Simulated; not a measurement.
## Hf2NO2: band-structure calculation

System: Hf2NO2 (slab, 5 atoms in the cell).
Method: DFT r2SCAN, scalar-relativistic, plane waves, PAW, no spin polarisation.

Figures and captions count atoms from 1; the log counts them from 0 in places.

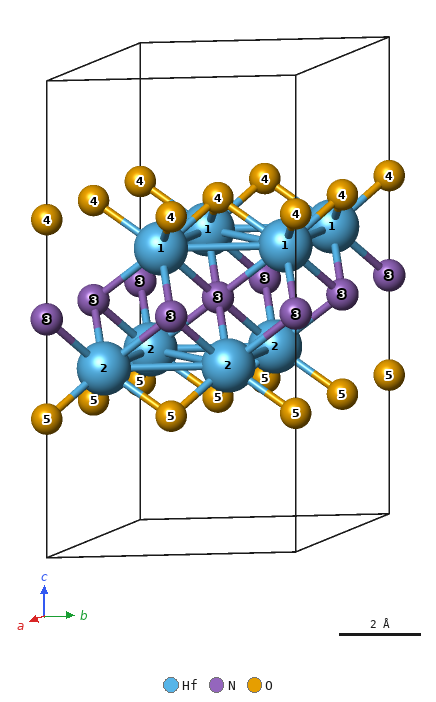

*The input geometry (ball-and-stick view of the 2 × 2 repeat of the cell, with the vacuum cut short, seen slightly off an axis; atoms are numbered from 1 in the order of the input).*

## Key numbers

```csv
quantity,value
outcome,converged
electrons treated,69
free energy,−32995.4356 eV
"work function, top face",6.36 eV
"work function, bottom face",6.36 eV
Fermi energy,−6.358 eV
gap on the k-point mesh,none (metallic)
work function (upper face),6.36 eV
largest force (length of the vector),0.362 eV/Å
hardware,"1 thread of Intel Xeon @ 2.50GHz (Skylake/Cascade Lake), 189 GiB of memory available, shared host"
wall time,2 min
peak memory,1.2 GiB
```

The program warns: the exchange-correlation potential is rough where the density is thin. Spin–orbit coupling is left out, which matters for Hf. The cell holds an odd number of electrons but the run has no spin polarisation, so it comes out as a metal.

## Input file
```yaml
crystal:
  lattice:
    - [3.1292246542, 0.0, 0.0]
    - [-1.5646123271, 2.7099880447, 0.0]
    - [0.0, 0.0, 34.0]
  atoms:
    - { symbol: Hf, position: [0.3333333333, 0.6666666667, 0.5418289587] }
    - { symbol: Hf, position: [0.6666666667, 0.3333333333, 0.4581710413] }
    - { symbol: "N", position: [0.0, 0.0, 0.5] }
    - { symbol: O, position: [0.0, 0.0, 0.5740001772] }
    - { symbol: O, position: [0.0, 0.0, 0.4259998228] }
  periodic: [true, true, false]
basis:
  ecutwfc: 500
kpoints:
  mp_grid: { grid: [12, 12, 1] }
  band_path:
    path:
      - [0, 0, 0]
      - [0.5, 0, 0]
      - [0.3333333333333, 0.3333333333333, 0]
      - [0, 0, 0]
    npoints: 8
hamiltonian:
  xc: r2scan
scf:
  occupations: { method: gaussian, width: 0.1 }
output:
  forces: true
  stress: true
  eigenvalues: true
  populations: true
  write_density: true
  write_potential: true
  elf: true
  volumetric_format: npy
```

Command:
```bash
dft run input.yaml --threads 1 --pin off --max-ram 2560MiB --backend cpu --events-out ev --progress --plain --runs-dir out
```

## Log
```
Engine: dft, x86_64-unknown-linux-gnu
Pseudopotentials: kind: paw
Pseudopotential: Hf, paw, valence charge 26, recommended cutoff 500 eV (meta_gga), Hf.paw
Pseudopotential: N, paw, valence charge 5, recommended cutoff 500 eV (meta_gga), N.paw
Pseudopotential: O, paw, valence charge 6, recommended cutoff 500 eV (meta_gga), O.paw
Functional definition: r2SCAN
  parameter k0 = 0.174
  parameter k1 = 0.065
  parameter a1 = 4.9479
  exchange = r2scan_x(k0 = k0, k1 = k1, a1 = a1)
  correlation = r2scan_c
Crystal: 5 atoms, lattice volume = 288.325 Å³
Basis set: ecut = 500 eV, 7347 PW (Γ), exchange–correlation on 96×96×1000 points (64 copies of the dense FFT grid, shifted against one another)
Bands: 42, of which v1, the nominal top of the filled ones, is band 35 counted from 1 (34 counted from 0)
Symmetry: 12 space group operations
Space group: P-3m1 (ITA 164), of the structure as read, at distance tolerance 6.6e-5 Å
k-points: 19 of 144
Non-local potential: Hf, projectors of the file, l = 0: 3, l = 1: 2, l = 2: 2, l = 3: 3
Non-local potential: N, projectors of the file, l = 0: 2, l = 1: 2, l = 2: 1
Non-local potential: O, projectors of the file, l = 0: 2, l = 1: 2, l = 2: 1
PAW form: soft (Blöchl's): semilocal exchange-correlation on the pseudo side does not see the compensation charge
PAW frozen core: Hf, regenerated for the run's functional (the file was generated under x = pbe(κ = 0.804, μ = 0.2195149727645171), c = pbe(β = 0.06672455060314922))
PAW frozen core: N, regenerated for the run's functional (the file was generated under x = pbe(κ = 0.804, μ = 0.2195149727645171), c = pbe(β = 0.06672455060314922))
PAW frozen core: O, regenerated for the run's functional (the file was generated under x = pbe(κ = 0.804, μ = 0.2195149727645171), c = pbe(β = 0.06672455060314922))
PAW one-centre angular grid: Hf, 974 points (default); XC on 160 Gauss nodes
PAW one-centre angular grid: N, 302 points (default); XC on 160 Gauss nodes
PAW one-centre angular grid: O, 302 points (default); XC on 160 Gauss nodes
Initial density: superposition of atomic densities (neutral atoms: chi_scale 0, normalization atom), corrected by the library's trained network
Initial wavefunctions: pseudopotential atomic-orbital guess
Functional: x = r2scan, c = r2scan; τ floored in thin density (d = 2e-4 eV/Å³)
SCF iter   1: F=—  HF=-32995.335791 eV  |F-HF|=—  |Δ(HF+E_count)|=         —  Δρ=5.82e-3  dr2=8.00e-2  dr2_τ=3.13e-1  ethr=1.77e-3  ⟨swp⟩=11.2  Hψ=5215  notcnv=0  defer=7
preconditioner: auto → LDOS  [metal: Δε(μ)=0.054 eV  Ē_g=18.922 eV  σ=0.100 eV  W_gap=0.29  n_scr=22 (ndim 8)  ℏωp=17.6 eV  f_vac=0.776  D(μ)=2.74/eV (n_scr^D=14)  β→1.0]
SCF iter   2: F=—  HF=-32995.510664 eV  |F-HF|=—  |Δ(HF+E_count)|=   1.75e-1  Δρ=4.77e-3  dr2=6.92e-2  dr2_τ=7.48e-3  ethr=1.16e-4  ⟨swp⟩=3.9  Hψ=2662  notcnv=0  defer=50
SCF iter   3: F=—  HF=-32995.436558 eV  |F-HF|=—  |Δ(HF+E_count)|=   7.41e-2  Δρ=1.34e-3  dr2=6.14e-3  dr2_τ=1.11e-3  ethr=1.00e-4  ⟨swp⟩=2.9  Hψ=1675  notcnv=0  defer=50
SCF iter   4: F=—  HF=-32995.435731 eV  |F-HF|=—  |Δ(HF+E_count)|=   8.27e-4  Δρ=7.89e-4  dr2=1.74e-3  dr2_τ=1.86e-4  ethr=8.90e-6  ⟨swp⟩=3.8  Hψ=2152  notcnv=0  defer=50
SCF iter   5: F=—  HF=-32995.435646 eV  |F-HF|=—  |Δ(HF+E_count)|=   8.47e-5  Δρ=2.59e-4  dr2=1.66e-4  dr2_τ=2.06e-5  ethr=2.53e-6  ⟨swp⟩=2.9  Hψ=1660  notcnv=0  defer=50
SCF iter   6: F=—  HF=-32995.435727 eV  |F-HF|=—  |Δ(HF+E_count)|=   8.06e-5  Δρ=1.06e-4  dr2=2.19e-5  dr2_τ=2.37e-6  ethr=2.41e-7  ⟨swp⟩=3.7  Hψ=1947  notcnv=0  defer=50
SCF iter   7: F=—  HF=-32995.435545 eV  |F-HF|=—  |Δ(HF+E_count)|=   1.82e-4  Δρ=4.55e-5  dr2=4.39e-6  dr2_τ=4.73e-7  ethr=3.17e-8  ⟨swp⟩=3.7  Hψ=1945  notcnv=0  defer=50
SCF iter   8: F=—  HF=-32995.435552 eV  |F-HF|=—  |Δ(HF+E_count)|=   6.40e-6  Δρ=1.22e-5  dr2=2.24e-7  dr2_τ=2.26e-8  ethr=6.37e-9  ⟨swp⟩=3.5  Hψ=1910  notcnv=0  defer=50
SCF iter   9: F=-32995.435552 eV  HF=-32995.435552 eV  |F-HF|=4.39e-9  |Δ(HF+E_count)|=   7.54e-7  Δρ=3.42e-6  dr2=2.39e-8  dr2_τ=4.36e-9  ethr=1.45e-10  ⟨swp⟩=30.9  Hψ=10718  notcnv=0
SCF 1 converged in 9 iterations: F = -32995.435552 eV  dr2 = 2.39e-8
  greatest PAW one-centre occupation: 0.998 electrons in one spin orbital (limit 2), on the Hf atom at site 1 (counted from 0), in its partial waves of l = 3
```

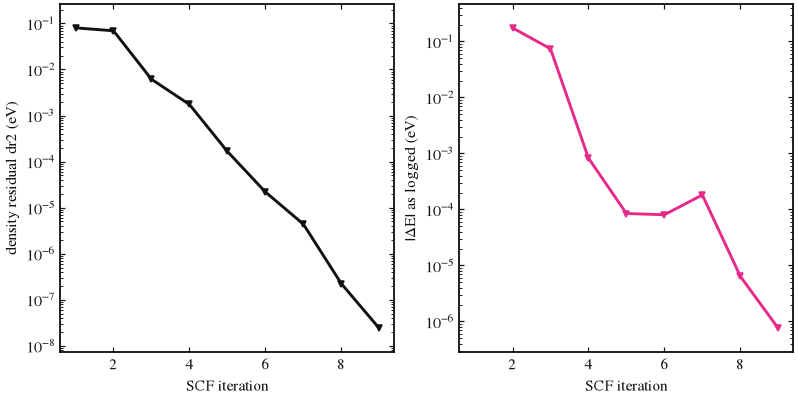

*Convergence of the self-consistent field: density residual dr2 and size of the energy change against the SCF iteration.*

The residual falls at every step.

```
NSCF: frozen V_eff on 25 k-points
WARN: The output density's exchange-correlation potential varies sharply where the density is thin. Do not read a vacuum level from v_tot or v_xc, or from such a field of the output density. On a cell that repeats whose density bears no net charge and no dipole along the vacuum's axis use v_es (v_loc + v_h of the components); under efield.dipole_correction with no amplitude use v_es + v_field, which holds any external_charges[].barrier, or the levels of the report's work_function block, which leave it out; under a non-zero efield.amplitude the vacuum is tilted and has no level; on a cell that repeats and bears such a dipole with no correction it is tilted too, and efield.dipole_correction with no amplitude gives each side of its ramp a level where efield: is served; in a cell that repeats whose density bears a net charge (total_charge, or a fill off its count) it is curved and has none; of a slab under crystal.periodic whose density bears no net charge use v_es, which has a level on each side, short of where the two are joined; of another it falls or rises all the way out and has none; of a slab beside external_charges read slab_vacuum_level instead, which it has where they leave it neutral. The grid or the basis barely resolves most such structure, and the values can differ between equally converged runs; as a rule a tighter scf.convergence.dr2_threshold does not remove it. Where the density itself ripples (under the LDA too) a higher basis.ecutwfc lessens it. The files hold the spikes' plane waves up to the density's cutoff. Files: v_tot_of_output_density and the like, and their columns of v_z.tsv (output.write_potential); v_xc_of_output_density and the like, and their columns of v_comp_z.tsv (output.write_potential_components). Measured: with its Gaussian average of σ = 0.25 Å subtracted twice, the exchange-correlation potential is over 0.1 eV at 7218 of the grid points where the equally averaged density (valence and model cores) is under 1e-3 e/Å³, and 0.277 eV at the most among them, at an averaged density of 8.6e-9 e/Å³. The input density's (outcome.potential() and, of a run that writes arrays, v_tot and v_xc) is over 0.1 eV, so measured, at 84 points of its own thin density, 0.283 eV at the most. See output.write_potential in the manual, Limitations
SCF converged after 9 iterations
Free energy (F): -32995.435552 eV
Harris-Foulkes:  -32995.435552 eV  (|F-HF|=4.39e-9)
Internal energy: -32995.421553 eV  (E = F + TS)
E sigma→0 (E₀):  -32995.428553 eV
Entropy (-TS):   -0.013999 eV (-2.800 meV/atom)
Fermi energy:    -6.358464 eV
--- Per-component energies (eV) ---
  E_band       = -1623.250758
  E_kinetic    = 1330.016961
  E_local      = -344485.808521  (includes V_loc(G=0)·N_el)
  E_nonlocal   = -2355.811652
  E_hartree    = 170986.762504
  E_xc         = -774.198663
  E_vxc        = -884.242575  (∫ρ·V_xc dr)
  E_paw        = -14352.171207  (= ΣΔE_a)
  E_vpaw       = 2751.403958  (= ΣTr[D̂ρ^β])
  E_aug_tail   = 0.002007  (compensation charges beyond the density's cutoff)
  E_vtau       = 47.653627  (kinetic-family band-sum trace: ∫τ·v_τ [+ j·A + Jᵃ·Aᵃ] dr)
  E_ewald      = 156655.237421
  E_core_change = 0.549597  (= ΣΔE_core)
  E_smearing   = -0.013999  (= −TS)
  E_closure    = -0.000000  (closes the sum)
  Σ components = -32995.435552   (vs F -32995.435552, Δ=0.00e0)
--- Forces (eV/Å), atoms counted from 1 ---
  atom   1  Hf    -0.00000000    -0.00000000     0.27108157
  atom   2  Hf    -0.00000000     0.00000000    -0.27108157
  atom   3  N     -0.00000000     0.00000000     0.00000000
  atom   4  O     -0.00000000    -0.00000000    -0.36197677
  atom   5  O      0.00000000     0.00000000     0.36197677
  max |Σ_I F_I| component: 9.25e-17 eV/Å
--- 2D stress c σ (N/m, compression-positive) ---
       -1.231107       0.000000       0.000000
        0.000000      -1.231107       0.000000
        0.000000       0.000000       0.000000
  P = ½ c Tr σ = -1.2311 N/m
--- Band table (eV; the first three rows and the last of 19) ---
  k-point 0: bands = ["-70.4752", "-70.4596", "-38.8224", "-38.4998", "-38.2068", "-38.2068", "-38.1894", "-38.1894", "-26.4693", "-26.2335", "-22.2555", "-18.8680", "-18.8506", "-18.8506", "-18.8396", "-18.8301", "-18.8301", "-18.8076", "-18.7736", "-18.7736", "-18.7701", "-18.7701", "-18.7567", "-18.7561", "-18.7474", "-13.5086", "-11.3748", "-11.2378", "-11.2378", "-11.0798", "-11.0798", "-9.6084", "-9.6084", "-8.4231", "-4.3205", "-3.6023", "-3.5855", "-3.5308", "-3.5308", "-1.7966", "-1.7966", "-1.1154"]
  k-point 1: bands = ["-70.4713", "-70.4562", "-38.8025", "-38.4992", "-38.2669", "-38.2530", "-38.2221", "-38.1995", "-26.4028", "-26.1974", "-22.2562", "-18.8650", "-18.8467", "-18.8466", "-18.8353", "-18.8310", "-18.8274", "-18.8020", "-18.7783", "-18.7760", "-18.7716", "-18.7707", "-18.7622", "-18.7605", "-18.7458", "-13.3986", "-11.4855", "-11.2523", "-11.1973", "-11.1516", "-11.0393", "-9.7910", "-9.7255", "-8.3935", "-4.5746", "-4.1399", "-3.4570", "-3.3629", "-2.7212", "-1.8337 (-1.8337°)", "-1.6255", "-0.9648"]
  k-point 2: bands = ["-70.4605", "-70.4468", "-38.7474", "-38.5366", "-38.4439", "-38.3669", "-38.2616", "-38.2290", "-26.2383", "-26.1067", "-22.2458", "-18.8576", "-18.8357", "-18.8352", "-18.8289", "-18.8256", "-18.8201", "-18.7904", "-18.7856", "-18.7829", "-18.7798", "-18.7771", "-18.7765", "-18.7636", "-18.7424", "-13.1255", "-11.9445", "-11.5043", "-10.9849", "-10.9551", "-10.9310", "-10.2092", "-9.9869", "-8.3762", "-5.4716", "-4.1933", "-3.2157", "-2.6880", "-2.2999", "-1.2167", "-1.2125", "-1.0071"]
  k-point 18: bands = ["-70.4050", "-70.4050", "-38.9845", "-38.8786", "-38.7375", "-38.7375", "-38.3867", "-38.3867", "-25.7714", "-25.7603", "-21.8869", "-18.8559", "-18.8559", "-18.8037", "-18.8037", "-18.7969", "-18.7955", "-18.7955", "-18.7924", "-18.7902", "-18.7902", "-18.7795", "-18.7795", "-18.7575", "-18.6803", "-12.7653", "-12.7653", "-11.8887", "-11.4193", "-11.4193", "-10.3166", "-10.3166", "-10.0966", "-8.8101", "-5.5400", "-5.5400", "-2.3951", "-2.3951", "-0.7035", "0.4062", "0.5508", "0.5508"]
  ° read free of the cell's end (the report's vacuum.weakly_bound_levels)
--- Löwdin populations: 5 sites ---
  site symbol       q [e]
     0     Hf     24.8805
     1     Hf     24.8805
     2      N      5.7839
     3      O      6.6218
     4      O      6.6218
  spilling = 0.003066 (of n_electrons = 69.000000)
```

## File populations.tsv
```
# site	symbol	l	j	q
# orbitals = lowdin
# n_electrons = 69.000000
# spilling = 0.003066
0	Hf	0_5S	-	1.959957
0	Hf	0_6S	-	0.438475
0	Hf	1_5P	-	5.979028
0	Hf	2_5D	-	2.509672
0	Hf	3_4F	-	13.993322
1	Hf	0_5S	-	1.959957
1	Hf	0_6S	-	0.438475
1	Hf	1_5P	-	5.979028
1	Hf	2_5D	-	2.509672
1	Hf	3_4F	-	13.993322
2	N	0_2S	-	1.489929
2	N	1_2P	-	4.294009
3	O	0_2S	-	1.732618
3	O	1_2P	-	4.889175
4	O	0_2S	-	1.732618
4	O	1_2P	-	4.889175
```

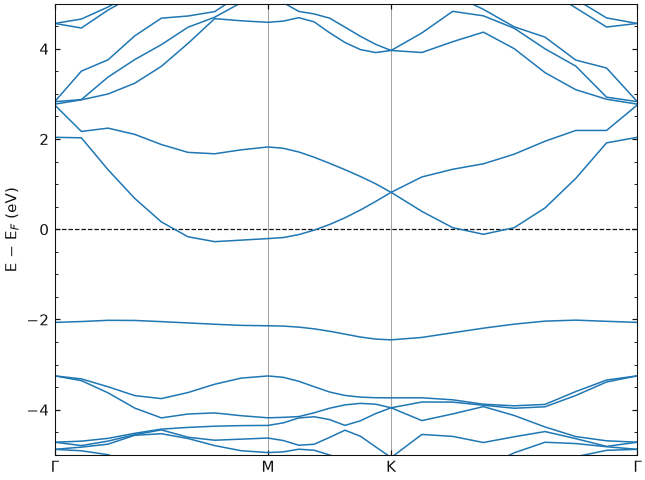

*Band structure along Γ–M–K–Γ, with energies from the Fermi level.*

Bands cross the Fermi level: a metal at this level of theory.

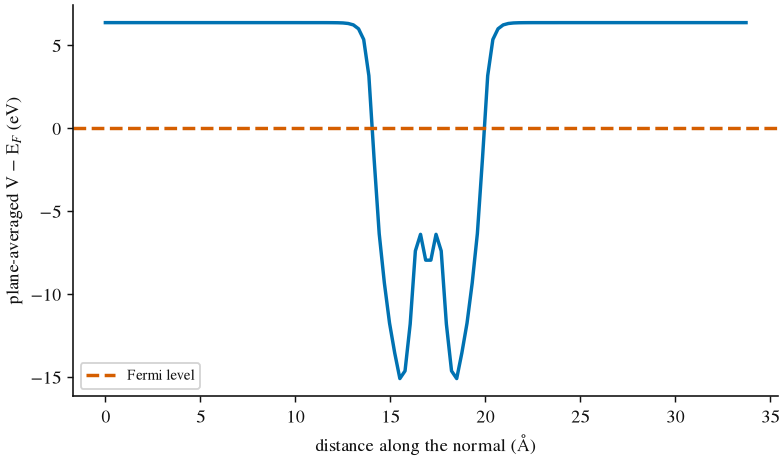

*Plane average of the electrostatic potential energy of an electron across the cell, from the Fermi level.*

The vacuum level lies 6.36 eV above the Fermi level.

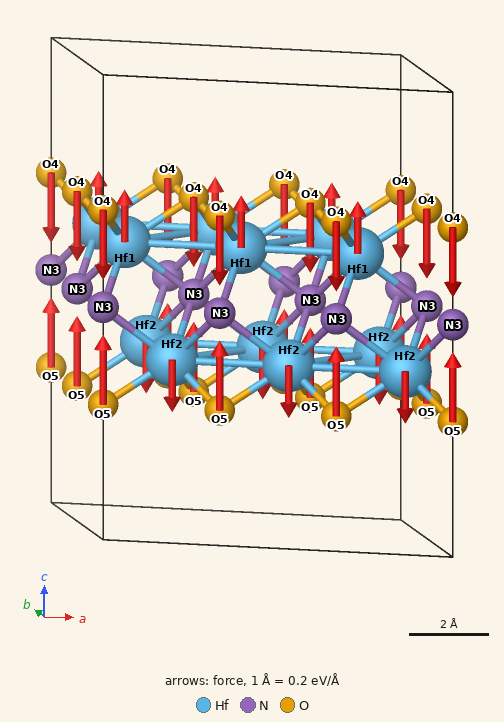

*Forces on the atoms as red arrows (ball-and-stick view of the 3 × 2 repeat of the cell, with the vacuum cut short, seen slightly off an axis; atoms are numbered from 1 in the order of the input).*

The largest act on O4, O5 (0.36 eV/Å); Hf1, Hf2 (0.27 eV/Å). The geometry is not a stationary point of this energy.

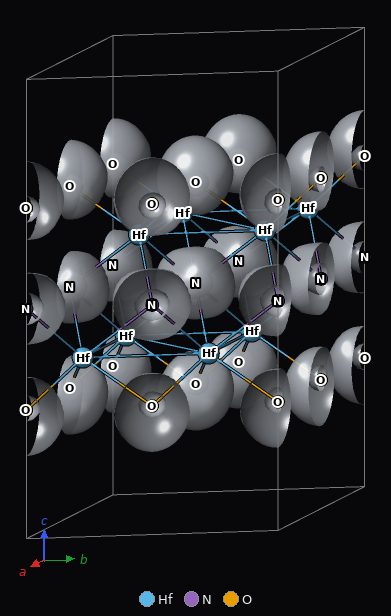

*Isosurface of the ELF at 0.65 (grey), seen slightly off an axis. Only the valence region is drawn (cores and ρ < 0.01 e/Å³ removed). Sticks mark near contacts.*

Counts are for one cell; the picture repeats the cell along the surface. Profiles from the grid: Hf–O (2.11 Å): the ELF peaks at about 0.80 in the valence shell of O, 0.6 Å from its nucleus, and drops to about 0.20 between the two atoms; a polar contact without a shared pair, in a metal. Hf–N (2.30 Å): the ELF is about 0.15 at the midpoint; no shared pair; the contact is polar. Core electrons are frozen (PAW), so the fields are smoothed inside the atomic spheres.

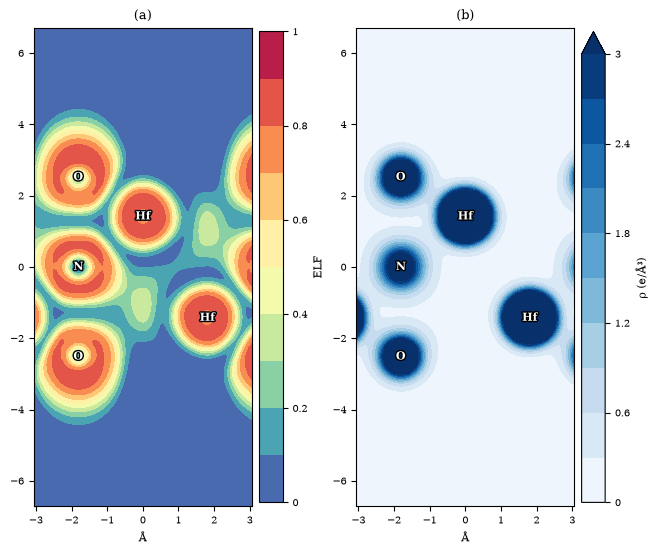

*(a) electron localisation function; (b) valence charge density (pseudo) on the (110) plane of the calculation cell, a cut from vacuum to vacuum.*

Hf–O (2.11 Å): the density is about 0.72 e/Å³ at the midpoint; the ELF peaks at about 0.80 in the valence shell of O, 0.6 Å from its nucleus, and drops to about 0.20 between the two atoms (no shared pair; the contact is polar). Hf–N (2.30 Å): ρ at the midpoint is about 0.48 e/Å³; the ELF is about 0.15 at the midpoint; no shared pair; the contact is polar. The density dies away to nearly zero in the vacuum. The strong features right at Hf lie inside the PAW spheres (semicore, d or f shells) and say nothing about bonding.
